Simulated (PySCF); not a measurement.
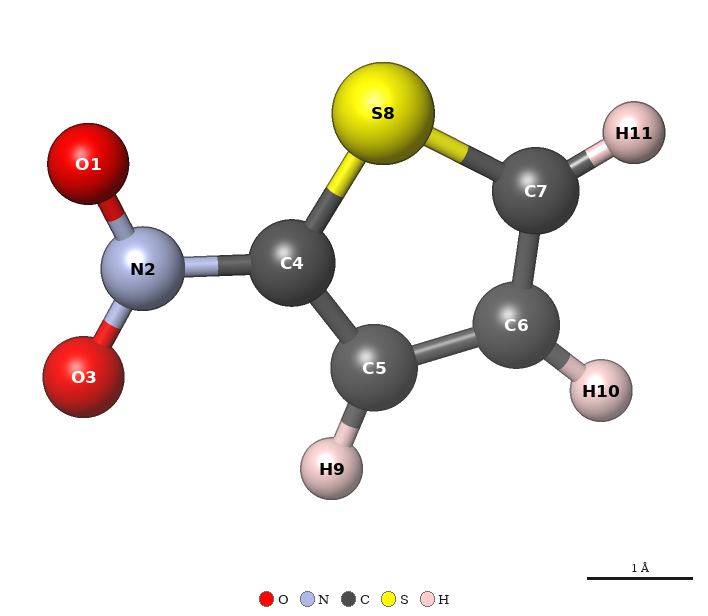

Orthographic view. Distant atoms are faded towards the background colour. The computed structure is the end point of a PBE0-D3(BJ)/def2-SVP optimisation. No frequency run is at hand to confirm it as a minimum.

Write a Z-matrix (Å, degrees) in the order of the atom numbers, with these reference atoms: 2 to 1; 3 to 2, 1; 4 to 2, 3, 1; 5 to 4, 2, 3; 6 to 5, 4, 2; 7 to 6, 5, 4; 8 to 7, 6, 5; 9 to 5, 4, 2; 10 to 6, 7, 8; 11 to 7, 6, 10.

```
O  
N    1   1.215
O    2   1.211   1   126.0
C    2   1.436   3   117.3   1   179.8
C    4   1.372   2   126.5   3     1.2
C    5   1.416   4   110.9   2  -179.9
C    6   1.376   5   112.3   4     0.2
S    7   1.712   6   113.0   5    -0.3
H    5   1.089   4   122.5   2     0.2
H    6   1.090   7   123.4   8   179.8
H    7   1.090   6   127.5  10    -0.1
```

Timing: the PBE0-D3(BJ)/def2-SVP geometry optimisation behind this (11 atoms in its input) needed 2 min of wall time on one thread of Intel Xeon Platinum 8259CL, with a peak memory of 0.51 GiB. The host was shared, so the time is rough.
